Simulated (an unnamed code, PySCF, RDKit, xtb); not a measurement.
# Which structure has the formula CH5AlBeO2?, part 3 of 3

Task: start from the formula CH5AlBeO2, draw up candidate structures, narrow them down in stages, and characterise the one that lies lowest at 298.15 K.

xtb, the unnamed code and PySCF; isolated molecules.

### Step 15. Frequencies after a tight-binding relaxation (GFN2-xTB)

The input, start.xyz:

```xyz
10
c401b
C      1.825720    -0.091862     0.851164
Al    -2.887595     0.418716     0.166909
Be     0.184556     0.143210     0.607141
O     -1.205488     0.345793     0.399893
O     -3.693407     1.888419    -0.100620
H      2.379396    -0.162905    -0.101261
H      2.031189    -1.021717     1.409485
H      2.283194     0.732796     1.425025
H     -3.779328    -0.873889     0.186827
H     -3.302231     2.761720    -0.143127
```

On the command line:

```
$ xtb start.xyz --gfn 2 --ohess tight
```

Log, shortened:

```text
[...]
         ::                     SUMMARY                     ::
         :::::::::::::::::::::::::::::::::::::::::::::::::::::
         :: total energy             -14.740683814697 Eh    ::
         :: gradient norm              0.000106634831 Eh/a0 ::
         :: HOMO-LUMO gap              4.575463917891 eV    ::
         ::.................................................::
         :: SCC energy               -14.880198838051 Eh    ::
         :: -> isotropic ES            0.047349485278 Eh    ::
         :: -> anisotropic ES          0.008301759036 Eh    ::
         :: -> anisotropic XC         -0.004047163737 Eh    ::
         :: -> dispersion             -0.003420329699 Eh    ::
         :: repulsion energy           0.139515023354 Eh    ::
         :: add. restraining           0.000000000000 Eh    ::
         :: total charge              -0.000000000000 e     ::
         :::::::::::::::::::::::::::::::::::::::::::::::::::::
[...]
          | TOTAL ENERGY              -14.740683814635 Eh   |
          | TOTAL ENTHALPY            -14.670503195496 Eh   |
          | TOTAL FREE ENERGY         -14.713261918387 Eh   |
          | GRADIENT NORM               0.000106599878 Eh/α |
[...]
```

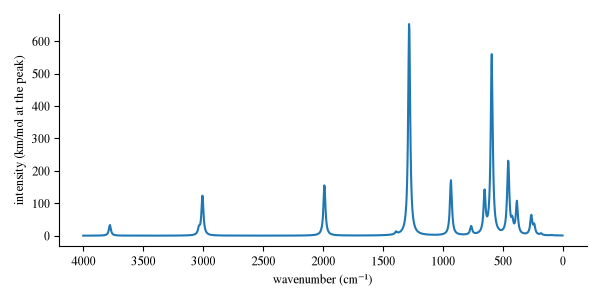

Harmonic infrared spectrum, unscaled, lines broadened by 10 cm⁻¹.

### Step 16. Electronic excitations (TD-CAM-B3LYP/def2-SVPD)

An in-house driver calls PySCF's response routines at TD-CAM-B3LYP/def2-SVPD; it has no typed input.

Log:

```text
coarse grid: 9048 points
cycle   1  E = -448.3069395085  dE =  2.562e-01  |g| = 1.110e+00  |ddm| = 4.454e+00
cycle   2  E = -448.0130609594  dE =  2.939e-01  |g| = 1.677e+00  |ddm| = 2.819e+00
cycle   3  E = -448.5535260763  dE = -5.405e-01  |g| = 1.015e-01  |ddm| = 1.584e+00
cycle   4  E = -448.5550295771  dE = -1.504e-03  |g| = 7.045e-02  |ddm| = 1.742e-01
cycle   5  E = -448.5560158674  dE = -9.863e-04  |g| = 1.464e-02  |ddm| = 8.018e-02
cycle   6  E = -448.5560586705  dE = -4.280e-05  |g| = 3.835e-03  |ddm| = 1.793e-02
cycle   7  E = -448.5560630245  dE = -4.354e-06  |g| = 6.582e-04  |ddm| = 7.822e-03
final grid: 83408 points
cycle   8  E = -448.6278556227  dE = -2.961e-05  |g| = 2.789e-03  |ddm| = 4.654e-02
cycle   9  E = -448.6278561360  dE = -5.132e-07  |g| = 2.501e-03  |ddm| = 7.985e-03
cycle  10  E = -448.6278577043  dE = -1.568e-06  |g| = 2.102e-04  |ddm| = 3.117e-03
cycle  11  E = -448.6278577097  dE = -5.433e-09  |g| = 1.854e-04  |ddm| = 5.846e-04
cycle  12  E = -448.6278577161  dE = -6.399e-09  |g| = 2.866e-05  |ddm| = 1.831e-04
cycle  13  E = -448.6278577163  dE = -2.119e-10  |g| = 8.187e-06  |ddm| = 5.285e-05
converged SCF energy = -448.6278577163

Static polarisability (au): isotropic 58.177, principal 49.700 54.961 69.871

Singlet excitations
state   eV       nm        f      main configurations
  1   7.3903    167.8   0.12469   H->L 0.67, H->L+2 0.24
  2   7.4525    166.4   0.01314   H-1->L+1 0.74, H-1->L+4 0.09, H-2->L 0.09
  3   7.5343    164.6   0.03660   H-1->L 0.64, H-3->L 0.13
  4   7.5371    164.5   0.02730   H-2->L 0.64, H-1->L+1 0.10, H-2->L+2 0.09
  5   8.0343    154.3   0.00091   H->L+4 0.31, H-4->L 0.27, H-3->L+1 0.21
  6   8.0558    153.9   0.00992   H-2->L+1 0.28, H-5->L 0.13, H-3->L 0.11
  7   8.1265    152.6   0.07481   H->L+3 0.34, H->L+2 0.21, H-2->L+1 0.11
  8   8.1307    152.5   0.01370   H->L+4 0.43, H-3->L+1 0.25, H->L+1 0.10

Triplet excitations (Tamm-Dancoff, eV): 6.8149 6.9941 7.0137
```

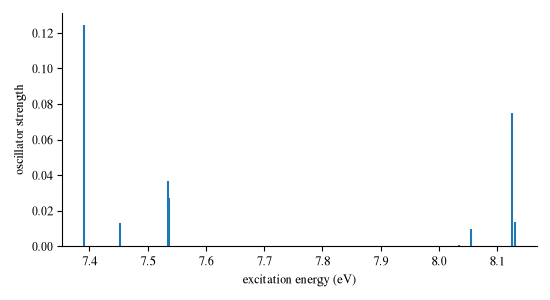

Vertical excitations as sticks.

The roots found:

| excited state | energy (eV) | strength |
| --- | --- | --- |
| 1 | 7.390 | 0.1247 |
| 2 | 7.452 | 0.0131 |
| 3 | 7.534 | 0.0366 |
| 4 | 7.537 | 0.0273 |
| 5 | 8.034 | 0.0009 |
| 6 | 8.056 | 0.0099 |
| 7 | 8.127 | 0.0748 |
| 8 | 8.131 | 0.0137 |

### Step 17. NMR shieldings (GIAO PBE0/pcSseg-1)

An in-house driver calls PySCF's response routines at GIAO PBE0/pcSseg-1; it has no typed input.

Log:

```text
coarse grid: 9048 points
cycle   1  E = -448.2293498412  dE =  2.735e-01  |g| = 1.183e+00  |ddm| = 2.817e+00
cycle   2  E = -447.6527555210  dE =  5.766e-01  |g| = 2.051e+00  |ddm| = 1.845e+00
cycle   3  E = -448.4842779547  dE = -8.315e-01  |g| = 1.923e-01  |ddm| = 1.316e+00
cycle   4  E = -448.4902676364  dE = -5.990e-03  |g| = 1.035e-01  |ddm| = 1.672e-01
cycle   5  E = -448.4922987882  dE = -2.031e-03  |g| = 2.564e-02  |ddm| = 6.452e-02
cycle   6  E = -448.4924205573  dE = -1.218e-04  |g| = 5.643e-03  |ddm| = 1.765e-02
cycle   7  E = -448.4924272677  dE = -6.710e-06  |g| = 7.613e-04  |ddm| = 3.978e-03
final grid: 83408 points
cycle   8  E = -448.5305647970  dE = -2.638e-05  |g| = 9.198e-03  |ddm| = 1.502e-02
cycle   9  E = -448.5305439807  dE =  2.082e-05  |g| = 1.405e-02  |ddm| = 1.293e-02
cycle  10  E = -448.5305816329  dE = -3.765e-05  |g| = 1.256e-03  |ddm| = 7.682e-03
cycle  11  E = -448.5305819502  dE = -3.174e-07  |g| = 1.901e-04  |ddm| = 7.752e-04
cycle  12  E = -448.5305819543  dE = -4.034e-09  |g| = 1.249e-04  |ddm| = 1.723e-04
cycle  13  E = -448.5305819570  dE = -2.688e-09  |g| = 2.429e-05  |ddm| = 7.908e-05
cycle  14  E = -448.5305819571  dE = -1.257e-10  |g| = 2.940e-06  |ddm| = 1.855e-05
converged SCF energy = -448.5305819571

GIAO shielding tensors (ppm)
atom      isotropic    diamagn.    paramagn.     s11        s22        s33       span
  0 C      206.611     252.022     -45.411    200.677    209.454    209.701      9.023
  1 Al     453.611     795.306    -341.694    400.515    463.225    497.094     96.580
  2 Be      99.134     148.479     -49.345     67.262     67.293    162.848     95.585
  3 O      225.898     400.277    -174.379    139.355    164.688    373.651    234.296
  4 O      297.778     390.110     -92.333    241.552    281.860    369.920    128.368
  5 H       31.972      30.076       1.896     27.722     28.607     39.588     11.866
  6 H       31.955      29.326       2.628     27.736     28.584     39.544     11.808
  7 H       31.976      29.079       2.898     27.747     28.618     39.564     11.817
  8 H       27.332      28.254      -0.922     23.633     25.183     33.180      9.546
  9 H       29.620      31.785      -2.165     21.922     23.316     43.622     21.701
```

Isotropic shieldings, averaged over atoms that the bond graph makes equivalent (absolute, not shifts):

| atoms | shielding (ppm) |
| --- | --- |
| C1 | 206.6 |
| Al2 | 453.6 |
| Be3 | 99.1 |
| O4 | 225.9 |
| O5 | 297.8 |
| H6, H7, H8 | 31.97 |
| H9 | 27.33 |
| H10 | 29.62 |

### Step 18. The cation at the same geometry (PBE0/def2-TZVPD)

The input, input.yaml:

```yaml
crystal:
  periodic: [false, false, false]
  atoms:
    - symbol: C
      position_ang: [1.825720, -0.091862, 0.851164]
    - symbol: Al
      position_ang: [-2.887595, 0.418716, 0.166909]
    - symbol: Be
      position_ang: [0.184556, 0.143210, 0.607141]
    - symbol: O
      position_ang: [-1.205488, 0.345793, 0.399893]
    - symbol: O
      position_ang: [-3.693407, 1.888419, -0.100620]
    - symbol: H
      position_ang: [2.379396, -0.162905, -0.101261]
    - symbol: H
      position_ang: [2.031189, -1.021717, 1.409485]
    - symbol: H
      position_ang: [2.283194, 0.732796, 1.425025]
    - symbol: H
      position_ang: [-3.779328, -0.873889, 0.186827]
    - symbol: H
      position_ang: [-3.302231, 2.761720, -0.143127]
basis:
  gaussian:
    orbitals: def2-TZVPD
total_charge: 1
magnetization:
  spin_polarized: true
  initial_magnetization: 1
hamiltonian:
  xc: {name: PBE0}
```

On the command line:

```
$ dft run input.yaml --threads 2 --pin off --max-ram 4350MiB --events-out events.jsonl --progress --plain --runs-dir runs
```

Log, shortened:

```text
Warning: RAYON_NUM_THREADS=2 ignored (pool sized by the plan → 2); use --threads N
[... 2 set-up lines as earlier in the session ...]
[...]
1248 factors; their error is unknown
[...]
mean field -12198.10151550 eV, -448.2719625245 hartree, gradient 1.0e-5 eV, S^2 0.758055; 8 other end points of the search recorded, 0 dependent functions left out
reference -12198.10155956 eV, -448.2719641438 hartree; 22, 21 occupied and 205, 206 virtual orbitals, 1248 factors
Total energy: -12198.10155956 eV, -448.2719641438 hartree
```

Wall time 1.8 min (2 threads of Arm Neoverse V2, shared host); peak memory 0.96 GiB.

Difference from the parent: 10.61 eV.

### Step 19. The anion at the same geometry (PBE0/def2-TZVPD)

The input, input.yaml:

```yaml
crystal:
  periodic: [false, false, false]
  atoms:
    - {symbol: C, position_ang: [1.825720, -0.091862, 0.851164]}
    - {symbol: Al, position_ang: [-2.887595, 0.418716, 0.166909]}
    - {symbol: Be, position_ang: [0.184556, 0.143210, 0.607141]}
    - {symbol: O, position_ang: [-1.205488, 0.345793, 0.399893]}
    - {symbol: O, position_ang: [-3.693407, 1.888419, -0.100620]}
    - {symbol: H, position_ang: [2.379396, -0.162905, -0.101261]}
    - {symbol: H, position_ang: [2.031189, -1.021717, 1.409485]}
    - {symbol: H, position_ang: [2.283194, 0.732796, 1.425025]}
    - {symbol: H, position_ang: [-3.779328, -0.873889, 0.186827]}
    - {symbol: H, position_ang: [-3.302231, 2.761720, -0.143127]}
basis:
  gaussian: {orbitals: def2-TZVPD}
total_charge: -1
magnetization: {spin_polarized: true, initial_magnetization: 1}
hamiltonian: {xc: pbe0}
scf: {lower_state_search: off}
```

On the command line:

```
$ dft run input.yaml --threads 2 --pin off --max-ram 4350MiB --events-out events.jsonl --progress --plain --runs-dir runs
```

Log, shortened:

```text
Warning: RAYON_NUM_THREADS=2 ignored (pool sized by the plan → 2); use --threads N
[... 2 set-up lines as earlier in the session ...]
[...]
1248 factors; their error is unknown
[...]
mean field -12208.32045402 eV, -448.6475015885 hartree, gradient 9.6e-6 eV, S^2 0.750458; 0 other end points of the search recorded, 0 dependent functions left out
reference -12208.32049542 eV, -448.6475031099 hartree; 23, 22 occupied and 204, 205 virtual orbitals, 1248 factors
Total energy: -12208.32049542 eV, -448.6475031099 hartree
Checks for a lower state left out: stability, starts, cluster_reference, orbital_swaps, neighbouring_geometries, increment
```

Run time: 8.1 s. Hardware: 2 threads of Arm Neoverse V2, shared host; peak memory 0.62 GiB.

Parent less the species with the added electron: -0.39 eV. The extra electron isn't bound at this geometry, so the number measures the basis, not the molecule.

### Step 20. The triplet at the same geometry (PBE0/def2-TZVPD)

Edit input.yaml of step 19 so:

```diff
@@ -14,6 +14,8 @@
 basis:
-  gaussian: {orbitals: def2-TZVPD}
-total_charge: -1
-magnetization: {spin_polarized: true, initial_magnetization: 1}
-hamiltonian: {xc: pbe0}
-scf: {lower_state_search: off}
+  gaussian:
+    orbitals: def2-TZVPD
+magnetization:
+  spin_polarized: true
+  initial_magnetization: 2
+hamiltonian:
+  xc: pbe0
```

On the command line:

```
$ dft run input.yaml --threads 2 --pin off --max-ram 4350MiB --events-out events.jsonl --progress --plain --runs-dir runs
```

Log, shortened:

```text
Warning: RAYON_NUM_THREADS=2 ignored (pool sized by the plan → 2); use --threads N
[... 2 set-up lines as earlier in the session ...]
[...]
1248 factors; their error is unknown
[...]
mean field -12202.05516384 eV, -448.4172564210 hartree, gradient 2.3e-6 eV, S^2 2.007907; 18 other end points of the search recorded, 0 dependent functions left out
reference -12202.05523039 eV, -448.4172588668 hartree; 23, 21 occupied and 204, 206 virtual orbitals, 1248 factors
Total energy: -12202.05523039 eV, -448.4172588668 hartree
```

Wall time 80 s (2 threads of Arm Neoverse V2, shared host); peak memory 1 GiB.

It lies 6.66 eV above the singlet.

### Step 21. What came out

This closing draws on all 3 parts.

| quantity | value |
| --- | --- |
| lowest structure found | [CH3][Be][O][AlH][OH], singlet, C1 |
| next finalist | [BeH][O][Al]([CH3])[OH], singlet, 1.0 kcal/mol higher in G |
| share at equilibrium, among the finalists | 81.2 % |
| funnel | 76 starts, 45 minima at GFN2-xTB, 9 screening runs, 3 rescued, 3 relaxed, 3 ranked |
| harmonic wavenumbers, lowest and highest (PBE0-D3(BJ)/def2-SVP) | 17 and 3992 cm⁻¹ |
| rotational constants, same geometry | 0.6499, 0.04539, 0.04276 cm⁻¹ |
| dipole moment (PBE0/def2-TZVPD) | 1.19 D |
| HOMO energy (PBE0/def2-TZVPD) | -8.54 eV |
| LUMO energy (PBE0/def2-TZVPD) | -0.57 eV |
| HOMO–LUMO gap (PBE0/def2-TZVPD) | 7.97 eV |
| lowest excitation (TD-CAM-B3LYP/def2-SVPD) | 7.39 eV (f = 0.125) |
| lowest triplet excitation, same level, Tamm-Dancoff | 6.81 eV |
| vertical ionisation energy | 10.61 eV |
| vertical electron affinity | -0.39 eV (unbound: the value depends on the basis) |
| vertical triplet less singlet | +6.66 eV |

What this shows: `[CH3][Be][O][AlH][OH]` comes out lowest. Its margin of 1.0 kcal/mol is inside the likely error of CCSD(T)/def2-SVP + MP2/def2-TZVPP - MP2/def2-SVP with harmonic terms (about 1.5 kcal/mol), so the order of the first two is not settled. GFN2-xTB favours the singlet [BeH][O][AlH][O]C (c324a, not a finalist); HF/STO-3G, r2SCAN-D4/def2-SVP, PBE0-D3(BJ)/def2-SVP, HF/def2-SVP and MP2/def2-SVP favour the singlet [CH3][AlH][O][Be][OH]. The search is not exhaustive (a finite list of starts, one conformer a finalist), so a lower isomer can't be ruled out. Patterns outside the rules of the enumeration were met only by chance.
